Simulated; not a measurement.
## Electronic structure of CH₆GeN₂O in real space

Input

```
crystal:
  periodic: [false, false, false]
  atoms:
    - { symbol: "N", position_ang: [-0.9316, 0.4635, 1.4598] }
    - { symbol: C, position_ang: [-0.5569, -0.429, 0.4023] }
    - { symbol: "N", position_ang: [0.7351, -0.9095, 0.5802] }
    - { symbol: Ge, position_ang: [0.7198, 0.3163, -0.9065] }
    - { symbol: O, position_ang: [0.764, -0.6516, -2.4318] }
    - { symbol: H, position_ang: [-1.916, 0.8929, 1.1633] }
    - { symbol: H, position_ang: [-0.3119, 1.3362, 1.4936] }
    - { symbol: H, position_ang: [-1.2332, -1.1983, 0.0912] }
    - { symbol: H, position_ang: [1.2562, -0.3696, 1.4007] }
    - { symbol: H, position_ang: [1.7213, 1.3987, -0.6375] }
    - { symbol: H, position_ang: [-0.1814, -0.9066, -2.5947] }
basis:
  gaussian: { orbitals: def2-SVP }
hamiltonian:
  xc: pbe
  dispersion: d4
relax:
  f_tol: 0.02
  max_steps: 50
output:
  orbitals: {}
```

Command:

```sh
dft run input.yaml --threads 2 --pin off --max-ram 3072MiB --backend cpu --events-out ev --progress --plain --runs-dir out
```

The fields are those of the run's last geometry, not of the input's.

Level of theory: RKS PBE-D4/def2-SVP.

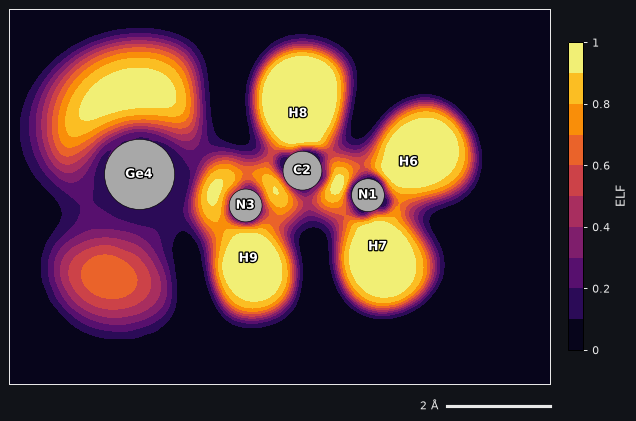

Figure 1. ELF on the plane of atoms C2, N1 and H7. Grey discs cover the atomic cores.

Question: What do the fields say about this system?

Answer:
- The plane passes through N, C, Ge and H nuclei.
- C–N (1.29 Å): the ELF peaks at about 0.90 between the atoms, as expected for localised, covalent bonding.
- Ge–N (2.15 Å): the ELF peaks at about 0.95 in the valence shell of N, 0.7 Å from its nucleus, and is about 0.35 at the midpoint.
- C–N (1.36 Å): the ELF peaks at about 0.95 between the atoms; localised, covalent bonding.
- N–H (1.02 Å): the ELF climbs to about 1 towards the hydrogen, as it does in any bond to H (a covalent bond by its length).
- C–H (1.11 Å): the ELF climbs to about 1 towards the hydrogen: a covalent bond by its length.

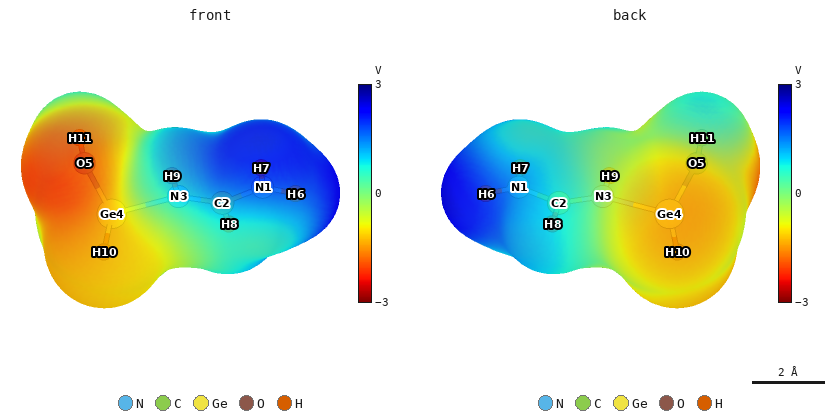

Figure 2. The electrostatic potential painted on the density surface at 0.001 e/bohr³, seen from the front and from behind; red is negative and blue positive.

Question: Describe the electrostatic potential map.

Answer: The most negative region (about −2.2 V, or −51 kcal/mol for a unit charge) lies over O5, the most positive (about +2.4 V, or +55 kcal/mol for a unit charge) over H6 and H7. O5 is a likely acceptor of a hydrogen bond.

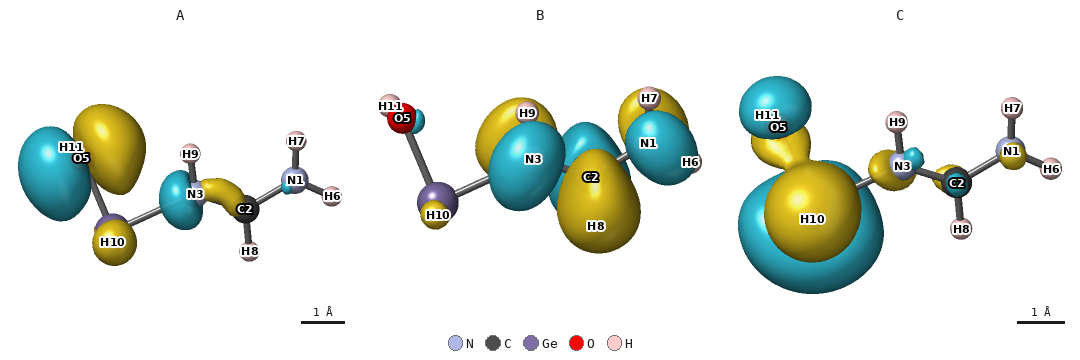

Figure 3. Three frontier orbitals at ±0.1 Å⁻³ᐟ² (yellow and cyan are the two phases), in no order.

Question: Order the three orbitals by energy and name them.

Answer: A is the HOMO−1 (−5.41 eV). By Hirshfeld shares it lies mainly on O5 (about 80 %); largely a lone pair of O5. C is the HOMO (−3.92 eV). Its weight (Hirshfeld) is mainly on Ge4 (about 60 %), H10 (about 15 %) and O5 (about 15 %). B is the LUMO (−1.19 eV). It lies mainly on C2 (about 40 %), N3 (about 30 %) and N1 (about 15 %); π-antibonding (π*) across C2–N3.

Question: What is the HOMO–LUMO gap?

Answer: 2.73 eV between the orbital energies.

Timing: the PBE-D4/def2-SVP relaxation behind this (11 atoms in its input) took 71 s of wall time on 2 threads of AMD EPYC 7R43 (Zen 3), with a peak memory of 0.17 GiB. The host was shared, and the program was a development build.
